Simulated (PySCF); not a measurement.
**Geometry relaxation of HBr**

System: HBr (hydrogen bromide), SMILES Br.
Method: PBE0-D3(BJ)/ma-def2-SVP geometry optimisation, gas phase (PySCF 2.14.0).

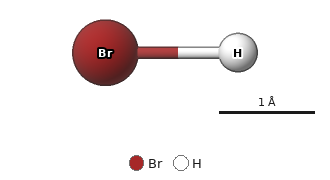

Fig. 1: The input geometry (ball-and-stick view, seen on its broad side). Bond lengths as drawn: Br–H 1.40 Å.

Key numbers

| quantity | value |
| --- | --- |
| outcome | converged |
| total energy | −2574.148532 hartree |
| dipole moment | 1.13 D |
| point group | Cinfv |
| hardware | 1 CPU thread, shared host |
| wall time | 1.3 s |
| peak memory | 0.26 GiB |

Input file
```
{"job": {"xc": "PBE0", "basis": "ma-def2-SVP", "d3": "d3bj", "grid": 1, "kind": "geom"}, "charge": 0, "multiplicity": 1}
Br     0.703307    -0.005426    -0.006112
H     -0.697793     0.007962    -0.022185
```

The first line tells a small driver script what to run in PySCF; the rest is the geometry in Å.

Command:
```bash
OMP_NUM_THREADS=1 python <driver script> task.json out
```

Log
```
step   0  E = -2574.14829470  max force = 0.011762
step   1  E = -2574.14849994  max force = 0.004133
step   2  E = -2574.14853203  max force = 0.000225
step   3  E = -2574.14853211  max force = 0.000003
optimisation converged
```

Trajectory as extended XYZ (Å, eV, eV/Å), 4 frames, from step=0 to step=3
```
2
Properties=species:S:1:pos:R:3:forces:R:3 step=0 energy=-70046.14292
Br    0.7033   -0.0054   -0.0061    0.6048  -0.0057   0.0069
H    -0.6978    0.0080   -0.0222   -0.6048   0.0057  -0.0069
2
Properties=species:S:1:pos:R:3:forces:R:3 step=1 energy=-70046.14851
Br    0.7185   -0.0056   -0.0060   -0.2125   0.0021  -0.0025
H    -0.7125    0.0079   -0.0223    0.2125  -0.0021   0.0025
2
Properties=species:S:1:pos:R:3:forces:R:3 step=2 energy=-70046.14938
Br    0.7146   -0.0055   -0.0061   -0.0116   0.0002  -0.0002
H    -0.7087    0.0079   -0.0222    0.0116  -0.0002   0.0002
2
Properties=species:S:1:pos:R:3:forces:R:3 step=3 energy=-70046.14938
Br    0.7143   -0.0054   -0.0062    0.0002   0.0000  -0.0001
H    -0.7085    0.0078   -0.0221   -0.0002   0.0000   0.0001
```

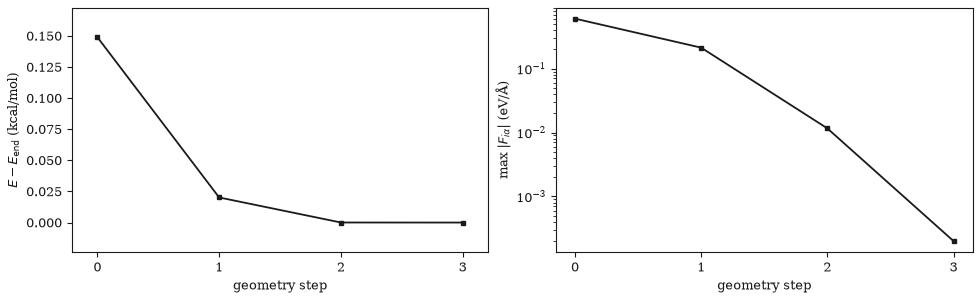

Fig. 2: Progress of the relaxation, step by step (steps are counted from 0). The largest moves after the best rigid fit, 0.011 Å, are those of Br1 and H2. Largest moves by element: Br 0.011 Å, H 0.011 Å. Distances before and after: Br1–H2 1.401 → 1.423 Å. After 3 geometry steps the energy has fallen by 0.15 kcal/mol. The largest force component goes from 0.6 to 0.0002 eV/Å. (Atoms are counted from 1 in the order of the input.)

Hardware used: one thread of Arm Neoverse V2. The machine was shared with other jobs.
